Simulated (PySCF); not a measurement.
```yaml
atoms:
  - { symbol: C, position_ang: [2.9520, 0.2143, -0.1049] }
  - { symbol: N, position_ang: [1.9931, 0.1990, 0.7047] }
  - { symbol: C, position_ang: [0.6689, 0.0860, 0.3145] }
  - { symbol: C, position_ang: [0.1318, 0.8151, -0.6638] }
  - { symbol: C, position_ang: [-1.3241, 0.8033, -1.0004] }
  - { symbol: C, position_ang: [-2.0729, -0.2612, -0.2623] }
  - { symbol: C, position_ang: [-1.5449, -0.9866, 0.7071] }
  - { symbol: C, position_ang: [-0.1383, -0.8326, 1.1889] }
  - { symbol: H, position_ang: [3.9495, 0.3590, 0.2847] }
  - { symbol: H, position_ang: [2.8532, 0.0793, -1.1861] }
  - { symbol: H, position_ang: [0.7511, 1.5002, -1.2283] }
  - { symbol: H, position_ang: [-1.4450, 0.6577, -2.0809] }
  - { symbol: H, position_ang: [-1.7653, 1.7838, -0.7741] }
  - { symbol: H, position_ang: [-3.0998, -0.4116, -0.5666] }
  - { symbol: H, position_ang: [-2.1317, -1.7429, 1.2108] }
  - { symbol: H, position_ang: [0.3505, -1.8122, 1.2349] }
  - { symbol: H, position_ang: [-0.1353, -0.4385, 2.2120] }
```

Geometry: GFN2-xTB.

These are results of PySCF 2.14.0, PBE0/def2-SVPD, SCF density, gas phase, not measurements.

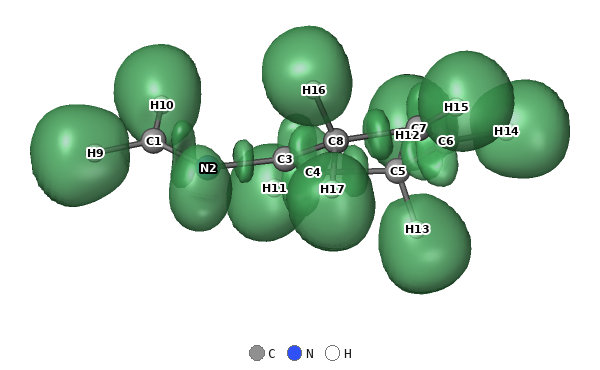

C7H9N (SMILES C=NC1=CCC=CC1). Isosurface of the electron localisation function at 0.85 (green), seen from one side. Core shells and regions of very low density are left out.

Identify the bonds, lone pairs and shells in this picture.

The surface consists of six regions between bonded C–C atoms (shared pairs), two regions between bonded C–N atoms (shared pairs), nine regions around hydrogen nuclei and one lobe on N, pointing away from the bonds (lone pairs).

Values along some short contacts:
C–N (1.26 Å): the ELF peaks at about 0.90 between the atoms: a multiple bond. C–C (1.32 Å): the ELF peaks at about 0.90 between the atoms; a multiple bond.

Timing: the TDDFT PBE0/def2-SVPD run behind this (17 atoms in its input) took 46 s of wall time on one thread of Arm Neoverse V2, with a peak memory of 0.91 GiB. The host was shared with other jobs.
